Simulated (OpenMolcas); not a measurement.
# Run report: BH3 (charge +1), single-point calculation

System: BH3, charge +1, multiplicity 2.
Method: CASPT2/6-31G (OpenMolcas 26.06).

The geometry is that of the parent species in another charge or spin state. The geometry comes from this level: PBE0-D4/def2-TZVP.

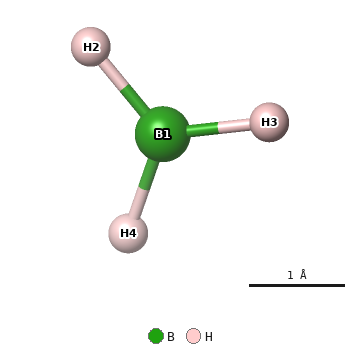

The structure (ball-and-stick view, seen at a tilt; atoms are numbered from 1 in the order of the input). Bond lengths as drawn: B–H 1.19 Å.

### Input file
```
>>> EXPORT MOLCAS_PRINT=2

&gateway
 baslib
 $CurrDir
 coord
 4
 bohr
 B      0.02626719    -0.02853486    -0.00963760
 H      1.85608900     0.72130846     1.07487622
 H     -0.52194236    -2.21438107     0.08125822
 H     -1.25553404     1.40765699    -1.18466931
 basis
 6-31G
 group
 NoSym

&seward

&rasscf
 fileorb
 $CurrDir/step2.RasOrb
 spin
 2
 nactel
 3 0 0
 inactive
 2
 ras2
 3
 orblisting
 Nothing
 orbappear
 Compact

&caspt2
 imaginary
 0.1
 frozen
 1
```

Run on 1 thread of Arm Neoverse V1, 24 GiB of memory available, shared host.

Launched with:
```bash
export MOLCAS_MEM=1860
pymolcas step3.input > step3.log
```

### The program's output
```
--- Start Module: gateway ---

                                              &GATEWAY

                       available to each process: 1.9 GB of memory, 1 thread

 Basis Set     1 Label: B.6-31G
 Basis set is read from library:.
 basistype.tbl is not found

 Basis Set     2 Label: H.6-31G
 Basis set is read from library:.
 basistype.tbl is not found

++    Symmetry information:
      ---------------------

                    Character Table for C1

                             E
                    a        1  x, y, xy, Rz, z, xz, Ry, yz, Rx, I
--

++    Basis set information:
      ----------------------

      Basis set label: B.6-31G.........

      Electronic valence basis set:
      ------------------
      Associated Effective Charge   5.000000 au
      Associated Actual Charge      5.000000 au
      Nuclear Model: Point charge

      Shell  nPrim  nBasis  Cartesian Spherical Contaminant
         s      10       3        X
         p       4       2        X

      Basis set label: H.6-31G.........

      Electronic valence basis set:
      ------------------
      Associated Effective Charge   1.000000 au
      Associated Actual Charge      1.000000 au
      Nuclear Model: Point charge

      Shell  nPrim  nBasis  Cartesian Spherical Contaminant
         s       4       2        X
--

++    Molecular structure info:
      -------------------------

                    ************************************************
                    **** Cartesian Coordinates / bohr, angstrom ****
                    ************************************************

     Center  Label                x              y              z                     x              y              z
        1      B1               0.026267      -0.028535      -0.009638              0.013900      -0.015100      -0.005100
        2      H2               1.856089       0.721308       1.074876              0.982200       0.381700       0.568800
        3      H3              -0.521942      -2.214381       0.081258             -0.276200      -1.171800       0.043000
        4      H4              -1.255534       1.407657      -1.184669             -0.664400       0.744900      -0.626900

                    ***************************************
                    *    InterNuclear Distances / bohr    *
                    ***************************************

               1 B1            2 H2            3 H3            4 H4
    1 B1       0.000000
    2 H2       2.255368        0.000000
    3 H3       2.255376        3.906480        0.000000
    4 H4       2.255296        3.906254        3.906391        0.000000

                    *******************************************
                    *    InterNuclear Distances / angstrom    *
                    *******************************************

               1 B1            2 H2            3 H3            4 H4
    1 B1       0.000000
    2 H2       1.193489        0.000000
    3 H3       1.193493        2.067220        0.000000
    4 H4       1.193451        2.067100        2.067173        0.000000

                    **************************************
                    *    Valence Bond Angles / degree    *
                    **************************************
                          Atom centers                 Phi
                      2 H2       1 B1       3 H3       120.00
                      2 H2       1 B1       4 H4       120.00
                      3 H3       1 B1       4 H4       120.00
--

            Nuclear Potential Energy              7.41883824 au

--- Stop Module: gateway /rc=_RC_ALL_IS_WELL_ ---

--- Start Module: seward ---

                                              &SEWARD

                       available to each process: 1.9 GB of memory, 1 thread

               SEWARD will generate:
                  Multipole Moment integrals up to order  2
                  Kinetic Energy integrals
                  Nuclear Attraction integrals (point charge)
                  One-Electron Hamiltonian integrals
                  Velocity integrals
                  Orbital angular momentum around (  0.0263  -0.0285  -0.0096 )
                  Velocity quadrupole around (  0.0263  -0.0285  -0.0096 )
                  Two-Electron Repulsion integrals

                   Integrals are discarded if absolute value <: 1.00E-14
                   Integral cutoff threshold is set to       <: 1.00E-16

            Nuclear Potential Energy              7.41883824 au

      Basis set specifications :
      Symmetry species         a
      Basis functions           15

--- Stop Module: seward /rc=_RC_ALL_IS_WELL_ ---

--- Start Module: rasscf ---

                                              &RASSCF

                       available to each process: 1.9 GB of memory, 1 thread

      Header of the ONEINT file:
      --------------------------

      OrdInt status: non-squared

      Cartesian coordinates in angstrom:
      -----------------------------------------------------
      No.  Label        X            Y            Z
      -----------------------------------------------------
       1   B1         0.01390000  -0.01510000  -0.00510000
       2   H2         0.98220000   0.38170000   0.56880000
       3   H3        -0.27620000  -1.17180000   0.04300000
       4   H4        -0.66440000   0.74490000  -0.62690000
      -----------------------------------------------------
      Nuclear repulsion energy =    7.41883824

++    Wave function specifications:
      -----------------------------

      Number of closed shell electrons           4
      Number of electrons in active shells       3
      Max number of holes in RAS1 space          0
      Max nr of electrons in RAS3 space          0
      Number of inactive orbitals                2
      Number of active orbitals                  3
      Number of secondary orbitals              10
      Spin quantum number                      0.5
      State symmetry                             1
--

++    Orbital specifications:
      -----------------------

      Symmetry species                           1
                                                 a
      Frozen orbitals                            0
      Inactive orbitals                          2
      Active orbitals                            3
      RAS1 orbitals                              0
      RAS2 orbitals                              3
      RAS3 orbitals                              0
      Secondary orbitals                        10
      Deleted orbitals                           0
      Number of basis functions                 15
--

++    CI expansion specifications:
      ----------------------------

      Number of CSFs                             8
      Number of determinants                     9
      Number of root(s) required                 1
      Root chosen for geometry opt.              1
      CI root used                               1

      highest root included in the CI            1
      max. size of the explicit Hamiltonian      8
--

++    Optimization specifications:
      ----------------------------

      RASSCF algorithm: Conventional
      Maximum number of macro iterations       200
      Maximum number of SX iterations          100
      Threshold for RASSCF energy            1.000E-08
      Threshold for max MO rotation          1.000E-01
      Threshold for max BLB element          1.000E-04
      Level shift parameter                  5.000E-01
      Make Quasi-Newton update
--

      The MO-coefficients are taken from the file:
      step2.RasOrb
      Title: RASSCF average (pseudo-natural) orbitals

      Total molecular charge    1.00

      ************************************************************************************************************************
      *                                            Wave function control section                                             *
      ************************************************************************************************************************

                                         RASSCF iterations: Energy and convergence statistics
                                         ----------------------------------------------------

          iter iter root      energy       change     param      element    value   shift minimum  type update hh:mm:ss
 Nr of preliminary CI iterations:   1
        1   1    4    1   -25.93102072    0.00E+00  -4.93E-05    1   4 1  2.60E-05   0.27   0.00    SX    NO    0:00:00
        2   1    3    1   -25.93102072   -1.37E-09  -2.53E-05    3   6 1 -8.92E-06   0.27   0.00    SX    NO    0:00:00
        3   1    3    1   -25.93102072   -4.37E-10   1.39E-05    3   6 1 -6.10E-06   0.27   0.00    SX    NO    0:00:00
        4   1    3    1   -25.93102072   -2.19E-10   1.23E-05    3   6 1 -4.35E-06   0.27   0.00    SX    NO    0:00:00
      Convergence after  4 iterations
        5   1    3    1   -25.93102072   -1.31E-10   1.23E-05    3   6 1 -3.19E-06   0.27   0.00    SX    NO    0:00:00

      ************************************************************************************************************************
                                                      Wave function printout:
                       occupation of active orbitals, and spin coupling of open shells (u,d: Spin up or down)
      ************************************************************************************************************************

      Note: transformation to natural orbitals
      has been made, which may change the order of the CSFs.

      printout of CI-coefficients larger than  0.05 for root  1
      energy=     -25.931021
      conf/sym  111     Coeff  Weight
             1  2u0   0.98958 0.97928
             4  udu  -0.11110 0.01234
             6  uud  -0.06414 0.00411
             8  0u2   0.06532 0.00427

      Natural orbitals and occupation numbers for root  1
      sym 1:   1.975009   1.000000   0.024991

      ************************************************************************************************************************
      *                                                    Final results                                                     *
      ************************************************************************************************************************

++    Final optimization conditions:
      ------------------------------

      Average CI energy                             -25.93102072
      RASSCF energy for state  1                    -25.93102072
      Super-CI energy                                -0.00000000
      RASSCF energy change                           -0.00000000
      Max change in MO coefficients               1.286E-05
      Max non-diagonal density matrix element     1.230E-05
      Maximum BLB matrix element                 -3.189E-06
      (orbital pair   3,   6 in symmetry   1)
      Norm of electronic gradient            7.734E-06
--

      Final state energy(ies):
      ------------------------

::    RASSCF root number  1 Total energy:    -25.93102072
      Von Neumann Entropy (Root   1) =  0.59692

      Mulliken population analysis for root number:  1
      -----------------------------------------------

++    Molecular charges:
      ------------------

      Mulliken charges per centre
      ---------------------------

                B1      H2      H3      H4
      Total    4.6495  0.8838  0.7335  0.7333

      N-E      0.3505  0.1162  0.2665  0.2667

      Total electronic charge=    7.000000

      Total            charge=    1.000000
--

      Expectation values of various properties for root number:  1
      -----------------------------------------------------------

++    Molecular properties:
      ---------------------

      Charge (e):
                      =    1.0000
      Dipole Moment (debye):
      Origin of the operator (angstrom)=    0.0139   -0.0151   -0.0051
                   X= -7.1914E-01               Y= -2.9394E-01               Z= -4.2635E-01           Total=  8.8619E-01
      Center of Charge (angstrom)
                     X=   -0.13582798               Y=   -0.07628899               Z=   -0.09384931
      Quadrupole Moment (debye*angstrom):
      Origin of the operator (angstrom)=    0.0139   -0.0151   -0.0051
                  XX= -5.5674E+00              XY= -4.9984E-01              XZ=  2.6226E-02              YY= -3.4280E+00
                  YZ= -7.6816E-01              ZZ= -5.2697E+00
      In traceless form (debye*angstrom)
                  XX= -1.2186E+00              XY= -7.4976E-01              XZ=  3.9339E-02              YY=  1.9906E+00
                  YZ= -1.1522E+00              ZZ= -7.7202E-01
--

      Mulliken spin population analysis for root number:  1
      ---------------------------------------------------

++    Molecular charges:
      ------------------

      Mulliken spin population per centre
      ---------------------------

                B1      H2      H3      H4
      Total    0.2127 -0.0014  0.3942  0.3945

      Total electronic spin=    1.000000
--

      Average orbitals are written to the RASORB file
      Natural orbitals for root   1 are written to the RASORB.1 file
      Spin density orbitals for root   1 are written to the SPDORB.1 file

--- Stop Module: rasscf /rc=_RC_ALL_IS_WELL_ ---

--- Start Module: caspt2 ---

                                              &CASPT2

                       available to each process: 1.9 GB of memory, 1 thread

 ###############################################################################
 ###    WARNING: User changed nr of frozen orbitals.                         ###
 ###############################################################################

++    Wave function specifications:
      -----------------------------

      Number of closed shell electrons           2
      Number of electrons in active shells       3
      Max number of holes in RAS1 space          0
      Max number of electrons in RAS3 space      0
      Number of inactive orbitals                1
      Number of active orbitals                  3
      Number of secondary orbitals              10
      Spin quantum number                      0.5
      State symmetry                             1
      Number of CSFs                             8
      Number of CASSCF root(s) available         1
      CASPT2 state passed to geometry opt.       1
      A file JOBMIX will be created
      This is a CASSCF or RASSCF reference function
--

++    Orbital specifications:
      -----------------------

      Symmetry species                           1
                                                 a
      Frozen orbitals                            1
      Inactive orbitals                          1
      Active orbitals                            3
      Secondary orbitals                        10
      Deleted orbitals                           0
      Number of basis functions                 15
--

++    CASPT2 specifications:
      ----------------------

      Type of calculation                        SS-CASPT2
      Fock operator                              state-specific
      IPEA shift                                 0.25
      Real shift                                 0.00
      Imaginary shift                            0.10
      The input orbitals will be transformed to quasi-canonical
--

--------------------------------------------------------------------------------
 Estimated memory requirements:
  POLY3 :                   250248
  RHS:                      251310
  SIGMA :                   251320
  PRPCTL:                        0
 Available workspace:    232490918

++ CASPT2 computation for group   1

********************************************************************************
 Multi-State initialization phase begins for group   1
--------------------------------------------------------------------------------
********************************************************************************
 Compute H0 matrices for state    1
--------------------------------------------------------------------------------
--------------------------------------------------------------------------------
 H0 matrices have been computed.

********************************************************************************
  CASPT2 EQUATION SOLUTION
--------------------------------------------------------------------------------

  Total nr of CASPT2 parameters:
   Before reduction:        1333
   After  reduction:         948

 Variance of |WF0>:       0.0832531131

 The contributions to the second order correlation energy in atomic units.
-----------------------------------------------------------------------------------------------------------------------------
  IT.      VJTU        VJTI        ATVX        AIVX        VJAI        BVAT        BJAT        BJAI        TOTAL       RNORM
-----------------------------------------------------------------------------------------------------------------------------
   1    -0.000018   -0.000002   -0.006029   -0.002190   -0.000513   -0.006173   -0.005376   -0.013694   -0.033996    0.003463
   2    -0.000019   -0.000002   -0.006115   -0.002221   -0.000512   -0.006219   -0.005401   -0.013767   -0.034256    0.000441
   3    -0.000020   -0.000002   -0.006116   -0.002222   -0.000512   -0.006220   -0.005400   -0.013766   -0.034257    0.000081
   4    -0.000020   -0.000002   -0.006116   -0.002222   -0.000512   -0.006219   -0.005399   -0.013764   -0.034254    0.000014
   5    -0.000020   -0.000002   -0.006116   -0.002222   -0.000512   -0.006219   -0.005399   -0.013764   -0.034254    0.000003
-----------------------------------------------------------------------------------------------------------------------------

  FINAL CASPT2 RESULT:

      Reference energy:         -25.9310207232
      E2 (Non-variational):      -0.0342537556
      Shift correction:          -0.0000765845
      E2 (Variational):          -0.0343303401
      Total energy:             -25.9653510633
      Residual norm:              0.0000005648
      Reference weight:           0.98480

      Contributions to the CASPT2 correlation energy
      Active & Virtual Only:         -0.0123344742
      One Inactive Excited:          -0.0076411179
      Two Inactive Excited:          -0.0142781635

++ Denominators, etc.
--------------------------------------------------------------------------------------------------------------
 Report on small energy denominators, large coefficients, and large energy contributions.
CASE  SYMM ACTIVE-MIX  NON-ACTIVE INDICES          DENOMINATOR     RHS VALUE       COEFFICIENT     CONTRIBUTION
BJAIP    1  Se1.006 In1.002 Se1.006 In1.002         1.36468542      0.03895701     -0.02650580     -0.00103259
BJAIP    1  Se1.008 In1.002 Se1.008 In1.002         1.90903073      0.06147991     -0.03270034     -0.00201041
BJAIP    1  Se1.008 In1.002 Se1.015 In1.002         2.82925669     -0.08874528      0.03165724     -0.00280943
BJAIP    1  Se1.015 In1.002 Se1.015 In1.002         3.74948266      0.11742628     -0.03161243     -0.00371213
--

   (Skipping property calculation,
    use PROP keyword to activate)
--

  Total CASPT2 energies:
::    CASPT2 Root  1     Total energy:    -25.96535106

  A NEW JOBIPH FILE NAMED 'JOBMIX' IS PREPARED.
********************************************************************************
--- Stop Module: caspt2 /rc=_RC_ALL_IS_WELL_ ---

.##################.
.# Happy landing! #.
.##################.

    Timing: Wall=1.49 User=1.12 System=0.36
```

### Results in brief

| quantity | value |
| --- | --- |
| outcome | converged |
| total energy | −25.965351 hartree |
| CASSCF energy | −25.931021 hartree |
| basis functions | 15 |
| wall time | 1.7 s |
| peak memory | 0.37 GiB |
